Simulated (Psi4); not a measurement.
## Property calculation, with input and output: SnH₂O₂

- system: SnH₂O₂, SMILES [OH][Sn][OH]
- method: PBEh-3c/def2-mSVP, RKS, IEF-PCM solvent cyclohexane (Psi4 1.11)

The geometry comes from this level: PBE0-D4/def2-TZVP.

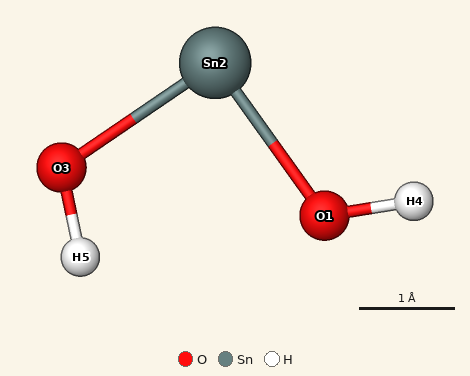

Fig. 1: The input geometry (ball-and-stick view, seen on its broad side; atoms are numbered from 1 in the order of the input). Sticks mark near contacts.

Input file (calc.py):
```python
import psi4

psi4.set_memory('1600 MB')
psi4.set_num_threads(1)
psi4.core.set_output_file('run.log', False)

with open('h2o2sn.xyz') as f:
    atoms = ''.join(f.readlines()[2:])
geom = psi4.geometry('0 1\n' + atoms + 'symmetry d2h\nno_reorient\nno_com')

options = {'scf_type': 'pk', 'pcm': True}
psi4.set_options(options)
psi4.pcm_helper("""
  Units = Angstrom
  Medium {
    SolverType = IEFPCM
    Solvent = Cyclohexane
  }
  Cavity {
    Type = GePol
    RadiiSet = UFF
    Scaling = False
    Area = 0.3
    Mode = Implicit
  }
""")

e, wfn = psi4.energy('pbeh-3c', return_wfn=True)
psi4.oeprop(wfn, 'MAYER_INDICES', 'MULTIPOLE(3)', 'DIPOLE')
print(f'total energy {e:.8f} hartree = {e * 27.211386:.5f} eV')
```

File h2o2sn.xyz:
```
5
H2O2Sn
O     -0.984300     0.177800    -0.613800
Sn    -0.153700    -0.943900     0.800900
O      1.561800     0.002900     0.636100
H     -1.901200    -0.005600    -0.831400
H      1.527200     0.695100    -0.033300
```

Run as:
```bash
python calc.py
```

Log:
```
RuntimeError:
Fatal Error: User specified point group (D2h) is not a subgroup of the highest detected point group (C1). If this is because the symmetry increased, try to start the calculation again from the last geometry, after checking any symmetry-dependent input, such as DOCC.
```

What the run reported:

- outcome: refused by the program
- hardware: 1 thread of Intel Xeon (Granite Rapids), 64 GiB of memory available, shared host

What went wrong:

Some settings of this run were drawn to be unusual or wrong (symmetry set to d2h (from c1)). The program refused the input: “Fatal Error: User specified point group (D2h) is not a subgroup of the highest detected point group (C1). If this is because the symmetry increased, try to start the calculation again from the last geometry, after checking any symmetry-dependent input, such as DOCC.”

Cost: the Psi4 run behind this (5 atoms in its input) lasted 0.7 s of wall time on one thread of Intel Xeon 6975P-C (Granite Rapids). The machine was shared with other jobs.
